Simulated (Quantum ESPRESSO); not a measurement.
## Run report: Al2VH, single-point calculation

- system: Al2VH (R-3m, 4 atoms in the cell)
- method: Kohn-Sham DFT of a periodic cell, PBE, SSSP 1.3 efficiency PBE, spin-polarised (Quantum ESPRESSO 7.5)

The structure was made by swapping elements on the sites of another compound; it need not be a known phase.

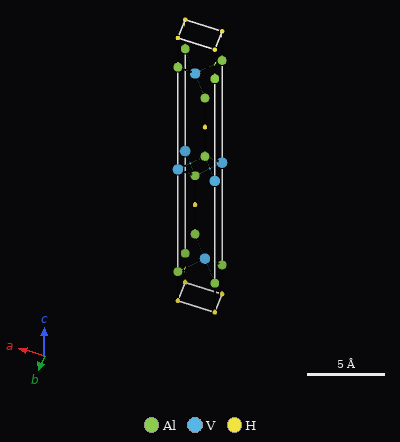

**Figure 1.** The input geometry (ball-and-stick view of the cell 3 times as large as that of the calculation, set on its symmetry axes, seen at an oblique angle). An atom can appear more than once, as a periodic image. Near neighbours in the periodic cell (some may lie outside the picture): Al has 1 H at 2.07 Å and 3 V at 2.06 Å; V has 6 Al at 2.06 Å; H has 2 Al at 2.07 Å.

**Input**
```
&CONTROL
  calculation = 'scf'
  prefix = 'pwscf'
  outdir = './tmp'
  pseudo_dir = './pseudo'
  tprnfor = .true.
  tstress = .true.
  disk_io = 'nowf'
/
&SYSTEM
  ibrav = 0
  nat = 4
  ntyp = 3
  ecutwfc = 60
  ecutrho = 480
  nbnd = 19
  occupations = 'smearing'
  smearing = 'fd'
  degauss = 0.00367493
  nspin = 2
  starting_magnetization(1) = 0
  starting_magnetization(2) = 0.1538
  starting_magnetization(3) = 0
/
&ELECTRONS
  conv_thr = 8d-10
  electron_maxstep = 120
  mixing_beta = 0.3
/
ATOMIC_SPECIES
Al    26.9815 Al.pbe-n-kjpaw_psl.1.0.0.UPF
V     50.9415 v_pbe_v1.4.uspp.F.UPF
H      1.0080 H.pbe-rrkjus_psl.1.0.0.UPF
CELL_PARAMETERS angstrom
   1.5456371600    0.8923740300    6.2052410500
  -1.5456371600    0.8923740300    6.2052410500
   0.0000000000   -1.7847480700    6.2052410500
ATOMIC_POSITIONS crystal
Al     0.8890000000    0.8890000000    0.8890000000
Al     0.1110000000    0.1110000000    0.1110000000
V      0.5000000000    0.5000000000    0.5000000000
H      0.0000000000    0.0000000000    0.0000000000
K_POINTS automatic
10 10 10 0 0 0
```

Launch command:
```bash
OMP_NUM_THREADS=1 pw.x -in pw.in > pw.out
```

**What the program printed**
```
This program is part of the open-source Quantum ESPRESSO suite
     for quantum simulation of materials; please cite
         "P. Giannozzi et al., J. Phys.:Condens. Matter 21 395502 (2009);
         "P. Giannozzi et al., J. Phys.:Condens. Matter 29 465901 (2017);
         "P. Giannozzi et al., J. Chem. Phys. 152 154105 (2020);
          URL
     in publications or presentations arising from this work. More details at

     file Al.pbe-n-kjpaw_psl.1.0.0.UPF: wavefunction(s)  3S 3P renormalized
     Message from routine setup:
     using ibrav=0 with symmetry is DISCOURAGED, use correct ibrav instead

     G-vector sticks info
     --------------------
     sticks:   dense  smooth     PW     G-vecs:    dense   smooth      PW
     Sum        2651    1333    441                61635    21747    4107

     Using Slab Decomposition

     bravais-lattice index     =            0
     lattice parameter (alat)  =      12.2016  a.u.
     unit-cell volume          =     346.5461 (a.u.)^3
     number of atoms/cell      =            4
     number of atomic types    =            3
     number of electrons       =        20.00
     number of Kohn-Sham states=           19
     kinetic-energy cutoff     =      60.0000  Ry
     charge density cutoff     =     480.0000  Ry
     scf convergence threshold =      8.0E-10
     mixing beta               =       0.3000
     number of iterations used =            8  plain     mixing
     Exchange-correlation= PBE
                           (   1   4   3   4   0   0   0)

     celldm(1)=  12.201595  celldm(2)=   0.000000  celldm(3)=   0.000000
     celldm(4)=   0.000000  celldm(5)=   0.000000  celldm(6)=   0.000000

     crystal axes: (cart. coord. in units of alat)
               a(1) = (   0.239381   0.138207   0.961039 )
               a(2) = (  -0.239381   0.138207   0.961039 )
               a(3) = (   0.000000  -0.276413   0.961039 )

     reciprocal axes: (cart. coord. in units 2 pi/alat)
               b(1) = (  2.088720  1.205923  0.346847 )
               b(2) = ( -2.088720  1.205923  0.346847 )
               b(3) = (  0.000000 -2.411846  0.346847 )

     PseudoPot. # 1 for Al read from file:
     Al.pbe-n-kjpaw_psl.1.0.0.UPF
     Pseudo is Projector augmented-wave + core cor, Zval =  3.0
     Generated using "atomic" code by A. Dal Corso  v.5.1
     Shape of augmentation charge: PSQ
     Using radial grid of 1135 points,  6 beta functions with:
                l(1) =   0
                l(2) =   0
                l(3) =   1
                l(4) =   1
                l(5) =   2
                l(6) =   2
     Q(r) pseudized with 0 coefficients

     PseudoPot. # 2 for V  read from file:
     v_pbe_v1.4.uspp.F.UPF
     Pseudo is Ultrasoft + core correction, Zval = 13.0
     Generated by new atomic code, or converted to UPF format
     Using radial grid of  853 points,  6 beta functions with:
                l(1) =   0
                l(2) =   0
                l(3) =   1
                l(4) =   1
                l(5) =   2
                l(6) =   2
     Q(r) pseudized with  8 coefficients,  rinner =    1.100   1.100   1.100
                                                       1.100   1.100

     PseudoPot. # 3 for H  read from file:
     H.pbe-rrkjus_psl.1.0.0.UPF
     Pseudo is Ultrasoft, Zval =  1.0
     Generated using "atomic" code by A. Dal Corso  v.5.1
     Using radial grid of  929 points,  2 beta functions with:
                l(1) =   0
                l(2) =   0
     Q(r) pseudized with 0 coefficients

     atomic species   valence    mass     pseudopotential
     Al                3.00    26.98150     Al( 1.00)
     V                13.00    50.94150     V ( 1.00)
     H                 1.00     1.00800     H ( 1.00)

     Starting magnetic structure
     atomic species   magnetization
     Al              0.000
     V               0.154
     H               0.000

     12 Sym. Ops., with inversion, found

   Cartesian axes

     site n.     atom                  positions (alat units)
         1        Al     tau(   1) = (  -0.0000000  -0.0000000   2.5630905  )
         2        Al     tau(   2) = (   0.0000000  -0.0000000   0.3200259  )
         3        V      tau(   3) = (   0.0000000  -0.0000000   1.4415582  )
         4        H      tau(   4) = (   0.0000000   0.0000000   0.0000000  )

     number of k points=   116  Fermi-Dirac smearing, width (Ry)=  0.0037

     Number of k-points >= 100: set verbosity='high' to print them.

     Dense  grid:    61635 G-vectors     FFT dimensions: (  90,  90,  90)

     Smooth grid:    21747 G-vectors     FFT dimensions: (  64,  64,  64)

     Check: negative core charge=   -0.000001
     Generating pointlists ...
     new r_m :   0.1318 (alat units)  1.6087 (a.u.) for type    1
     new r_m :   0.1318 (alat units)  1.6087 (a.u.) for type    2
     new r_m :   0.1320 (alat units)  1.6107 (a.u.) for type    3

     Initial potential from superposition of free atoms

     starting charge      19.9942, renormalised to      20.0000

     negative rho (up, down):  3.134E-04 2.178E-04
     Starting wfcs are   19 randomized atomic wfcs

     Self-consistent Calculation

     iteration #  1     ecut=    60.00 Ry     beta= 0.30
     Davidson diagonalization with overlap
     ethr =  1.00E-02,  avg # of iterations =  5.5

     negative rho (up, down):  1.055E-04 1.613E-04

     total energy              =    -222.72208136 Ry
     estimated scf accuracy    <       4.84428125 Ry

     total magnetization       =     0.88 Bohr mag/cell
     absolute magnetization    =     1.01 Bohr mag/cell

     iteration #  2     ecut=    60.00 Ry     beta= 0.30
     Davidson diagonalization with overlap
     ethr =  1.00E-02,  avg # of iterations =  2.5

     negative rho (up, down):  1.811E-04 2.524E-04

     total energy              =    -224.03827933 Ry
     estimated scf accuracy    <       7.33023948 Ry

     total magnetization       =     0.27 Bohr mag/cell
     absolute magnetization    =     0.32 Bohr mag/cell

     iteration #  3     ecut=    60.00 Ry     beta= 0.30
     Davidson diagonalization with overlap
     ethr =  1.00E-02,  avg # of iterations =  1.5

     negative rho (up, down):  1.728E-04 2.271E-04

     total energy              =    -224.65258965 Ry
     estimated scf accuracy    <       0.40880067 Ry

     total magnetization       =     0.32 Bohr mag/cell
     absolute magnetization    =     0.52 Bohr mag/cell

     iteration #  4     ecut=    60.00 Ry     beta= 0.30
     Davidson diagonalization with overlap
     ethr =  2.04E-03,  avg # of iterations =  1.3

     negative rho (up, down):  1.953E-04 3.442E-04

     total energy              =    -224.54227032 Ry
     estimated scf accuracy    <       0.55306078 Ry

     total magnetization       =     0.35 Bohr mag/cell
     absolute magnetization    =     0.53 Bohr mag/cell

     iteration #  5     ecut=    60.00 Ry     beta= 0.30
     Davidson diagonalization with overlap
     ethr =  2.04E-03,  avg # of iterations =  1.6

     negative rho (up, down):  2.062E-04 3.848E-04

     total energy              =    -224.58741383 Ry
     estimated scf accuracy    <       0.03616986 Ry

     total magnetization       =     0.17 Bohr mag/cell
     absolute magnetization    =     0.40 Bohr mag/cell

     iteration #  6     ecut=    60.00 Ry     beta= 0.30
     Davidson diagonalization with overlap
     ethr =  1.81E-04,  avg # of iterations =  4.3

     negative rho (up, down):  2.532E-04 4.246E-04

     total energy              =    -224.59827193 Ry
     estimated scf accuracy    <       0.01565787 Ry

     total magnetization       =     0.08 Bohr mag/cell
     absolute magnetization    =     0.29 Bohr mag/cell

     iteration #  7     ecut=    60.00 Ry     beta= 0.30
     Davidson diagonalization with overlap
     ethr =  7.83E-05,  avg # of iterations =  2.5

     negative rho (up, down):  2.970E-04 3.934E-04

     total energy              =    -224.59433950 Ry
     estimated scf accuracy    <       0.03614108 Ry

     total magnetization       =     0.03 Bohr mag/cell
     absolute magnetization    =     0.14 Bohr mag/cell

     iteration #  8     ecut=    60.00 Ry     beta= 0.30
     Davidson diagonalization with overlap
     ethr =  7.83E-05,  avg # of iterations =  1.3

     negative rho (up, down):  3.080E-04 3.834E-04

     total energy              =    -224.59732540 Ry
     estimated scf accuracy    <       0.00127257 Ry

     total magnetization       =     0.01 Bohr mag/cell
     absolute magnetization    =     0.07 Bohr mag/cell

     iteration #  9     ecut=    60.00 Ry     beta= 0.30
     Davidson diagonalization with overlap
     ethr =  6.36E-06,  avg # of iterations =  3.7

     negative rho (up, down):  3.195E-04 3.590E-04

     total energy              =    -224.59749720 Ry
     estimated scf accuracy    <       0.00027858 Ry

     total magnetization       =     0.00 Bohr mag/cell
     absolute magnetization    =     0.05 Bohr mag/cell

     iteration # 10     ecut=    60.00 Ry     beta= 0.30
     Davidson diagonalization with overlap
     ethr =  1.39E-06,  avg # of iterations =  2.5

     negative rho (up, down):  3.288E-04 3.496E-04

     total energy              =    -224.59747306 Ry
     estimated scf accuracy    <       0.00030118 Ry

     total magnetization       =     0.00 Bohr mag/cell
     absolute magnetization    =     0.03 Bohr mag/cell

     iteration # 11     ecut=    60.00 Ry     beta= 0.30
     Davidson diagonalization with overlap
     ethr =  1.39E-06,  avg # of iterations =  1.4

     negative rho (up, down):  3.370E-04 3.412E-04

     total energy              =    -224.59751956 Ry
     estimated scf accuracy    <       0.00000598 Ry

     total magnetization       =     0.00 Bohr mag/cell
     absolute magnetization    =     0.02 Bohr mag/cell

     iteration # 12     ecut=    60.00 Ry     beta= 0.30
     Davidson diagonalization with overlap
     ethr =  2.99E-08,  avg # of iterations =  3.0

     negative rho (up, down):  3.371E-04 3.396E-04

     total energy              =    -224.59752188 Ry
     estimated scf accuracy    <       0.00001809 Ry

     total magnetization       =     0.00 Bohr mag/cell
     absolute magnetization    =     0.01 Bohr mag/cell

     iteration # 13     ecut=    60.00 Ry     beta= 0.30
     Davidson diagonalization with overlap
     ethr =  2.99E-08,  avg # of iterations =  2.1

     negative rho (up, down):  3.386E-04 3.383E-04

     total energy              =    -224.59752573 Ry
     estimated scf accuracy    <       0.00000192 Ry

     total magnetization       =     0.00 Bohr mag/cell
     absolute magnetization    =     0.00 Bohr mag/cell

     iteration # 14     ecut=    60.00 Ry     beta= 0.30
     Davidson diagonalization with overlap
     ethr =  9.61E-09,  avg # of iterations =  1.1

     negative rho (up, down):  3.384E-04 3.384E-04

     total energy              =    -224.59752607 Ry
     estimated scf accuracy    <       0.00000009 Ry

     total magnetization       =     0.00 Bohr mag/cell
     absolute magnetization    =     0.00 Bohr mag/cell

     iteration # 15     ecut=    60.00 Ry     beta= 0.30
     Davidson diagonalization with overlap
     ethr =  4.45E-10,  avg # of iterations =  2.3

     negative rho (up, down):  3.385E-04 3.384E-04

     total energy              =    -224.59752611 Ry
     estimated scf accuracy    <       0.00000003 Ry

     total magnetization       =     0.00 Bohr mag/cell
     absolute magnetization    =     0.00 Bohr mag/cell

     iteration # 16     ecut=    60.00 Ry     beta= 0.30
     Davidson diagonalization with overlap
     ethr =  1.66E-10,  avg # of iterations =  1.3

     negative rho (up, down):  3.385E-04 3.384E-04

     total energy              =    -224.59752611 Ry
     estimated scf accuracy    <          6.1E-09 Ry

     total magnetization       =     0.00 Bohr mag/cell
     absolute magnetization    =     0.00 Bohr mag/cell

     iteration # 17     ecut=    60.00 Ry     beta= 0.30
     Davidson diagonalization with overlap
     ethr =  3.06E-11,  avg # of iterations =  2.1

     negative rho (up, down):  3.385E-04 3.385E-04

     Magnetic moment per site  (integrated on atomic sphere of radius R)
     atom   1 (R=0.132)  charge=  0.7976  magn=  0.0000
     atom   2 (R=0.132)  charge=  0.7976  magn=  0.0000
     atom   3 (R=0.132)  charge= 10.6198  magn= -0.0000
     atom   4 (R=0.132)  charge=  0.9886  magn= -0.0000

     End of self-consistent calculation

     Number of k-points >= 100: set verbosity='high' to print the bands.

     the Fermi energy is     8.1107 ev

!    total energy              =    -224.59752611 Ry
     estimated scf accuracy    <          4.7E-10 Ry
     smearing contrib. (-TS)   =      -0.00027314 Ry
     internal energy E=F+TS    =    -224.59725297 Ry

     The total energy is F=E-TS. E is the sum of the following terms:
     one-electron contribution =    -146.44581481 Ry
     hartree contribution      =      80.04558824 Ry
     xc contribution           =     -26.34598729 Ry
     ewald contribution        =     -62.35434568 Ry
     one-center paw contrib.   =     -69.49669343 Ry

     total magnetization       =    -0.00 Bohr mag/cell
     absolute magnetization    =     0.00 Bohr mag/cell

     convergence has been achieved in  17 iterations

     negative rho (up, down):  3.385E-04 3.385E-04

     Forces acting on atoms (cartesian axes, Ry/au):

     atom    1 type  1   force =    -0.00000000   -0.00000000    0.42235579
     atom    2 type  1   force =     0.00000000    0.00000000   -0.42235579
     atom    3 type  2   force =     0.00000000   -0.00000000   -0.00000000
     atom    4 type  3   force =     0.00000000    0.00000000    0.00000000

     Total force =     0.597301     Total SCF correction =     0.000005

     Computing stress (Cartesian axis) and pressure

     negative rho (up, down):  3.385E-04 3.385E-04
          total   stress  (Ry/bohr**3)                   (kbar)     P=      600.06
   0.00431568   0.00000000  -0.00000000          634.86        0.00       -0.00
  -0.00000000   0.00431568   0.00000000           -0.00      634.86        0.00
  -0.00000000   0.00000000   0.00360601           -0.00        0.00      530.46

=------------------------------------------------------------------------------=
   JOB DONE.
=------------------------------------------------------------------------------=
```

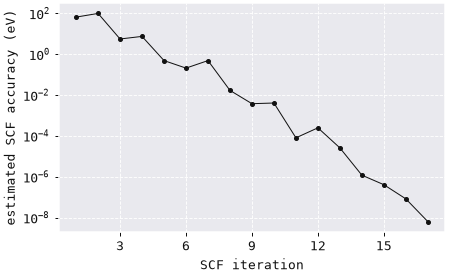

**Figure 2.** Convergence of the self-consistent field: estimated SCF accuracy against the iteration. The field takes 17 iterations in all.

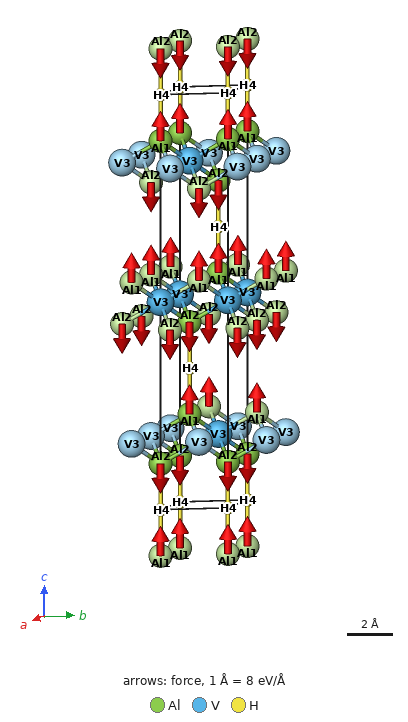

**Figure 3.** Forces on the atoms as red arrows (ball-and-stick view of the cell 3 times as large as that of the calculation, set on its symmetry axes, seen slightly off an axis; neighbours outside the cell are drawn fainter; atoms are numbered from 1 in the order of the input). The largest act on Al1, Al2 (10.86 eV/Å). The geometry is not a stationary point of this energy.

**Key numbers**

```csv
quantity,value
outcome,converged
space group (tolerance 0.01 Å),R-3m (166)
electrons treated,20
free energy,−3055.8050 eV
Fermi energy,8.111 eV
gap on the k-point mesh,none (metallic)
net moment of the cell,0.00 μB
integrated absolute moment,0.00 μB
pressure,60.01 GPa
largest force (length of the vector),10.859 eV/Å
hardware,"1 thread of Intel Xeon (Sapphire Rapids), 16 GiB of memory available, shared host"
wall time,20 min
peak memory,0.52 GiB
```

**Notes**

Notes on the run: negative rho. The cell is under a pressure of 60 GPa at this level, so it is not at its equilibrium volume.
